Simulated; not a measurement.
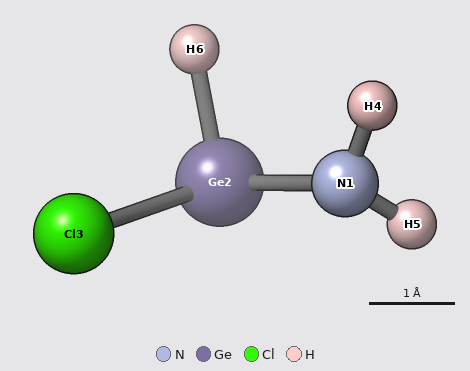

Figure 1. The structure (ball-and-stick view, seen at a tilt; atoms are numbered from 1 in the order of the input). Sticks mark near contacts. Bond lengths as drawn: Cl–Ge 2.39 Å, Ge–H 1.62 Å, Ge–N 1.93 Å and H–N 1.02 Å.

# GeNH3Cl (charge −1): single-point calculation

- system: GeNH3Cl, charge −1
- method: B3LYP/def2-TZVP, RKS

The geometry was optimised with r2SCAN/def2-SVP.

The input:
```yaml
crystal:
  periodic: [false, false, false]
  atoms:
    - {symbol: N, position_ang: [-0.508672, 0.115093, -0.847608]}
    - {symbol: Ge, position_ang: [-0.182156, -0.407334, 0.978861]}
    - {symbol: Cl, position_ang: [1.749884, -1.766380, 0.642886]}
    - {symbol: H, position_ang: [-0.239517, 1.074613, -1.063574]}
    - {symbol: H, position_ang: [-1.499624, 0.022405, -1.071022]}
    - {symbol: H, position_ang: [0.722185, 0.897604, 1.314256]}
basis:
  gaussian:
    orbitals: def2-TZVP
total_charge: -1
magnetization:
  spin_polarized: false
  initial_magnetization: 0
hamiltonian:
  xc: {name: B3LYP}
```

Launch command:
```bash
dft run run.yaml --threads 1 --pin off --max-ram 3480MiB --events-out events.jsonl --progress --plain --runs-dir runs
```

The program's output:
```
Functional definition: B3LYP
  name "B3LYP"
  parameter a0 = 0.2
  parameter ax = 0.72
  parameter ac = 0.81
  exchange = (1 - a0 - ax)*slater_x + ax*b88_x + a0*exact_x
  correlation = (1 - ac)*vwn_rpa_c + ac*lyp_c
939 factors; their error is unknown
mean field evaluation 1: about -70581.8313 eV, gradient 4.2e1 eV
mean field evaluation 2: about -70573.7561 eV, gradient 7.3e1 eV
mean field evaluation 4: about -70584.8598 eV, gradient 3.1e0 eV
mean field evaluation 8: about -70584.8714 eV, gradient 4.6e-2 eV
mean field evaluation 16: about -70585.1148 eV, gradient 3.2e-5 eV
mean field -70585.11481757 eV, -2593.9551252366 hartree, gradient 3.2e-5 eV, S^2 0.000000; 0 other end points of the search recorded, 0 dependent functions left out
reference -70585.11504999 eV, -2593.9551337778 hartree; 30, 30 occupied and 104, 104 virtual orbitals, 939 factors
Total energy: -70585.11504999 eV, -2593.9551337778 hartree
```

Key numbers:

```csv
quantity,value
outcome,converged
total energy,−2593.955134 hartree
basis functions,134
SCF solution under orbital rotations,stable
hardware,"1 thread of Arm Neoverse V2, 24 GiB of memory available, shared host"
wall time,2.8 s
peak memory,0.26 GiB
```
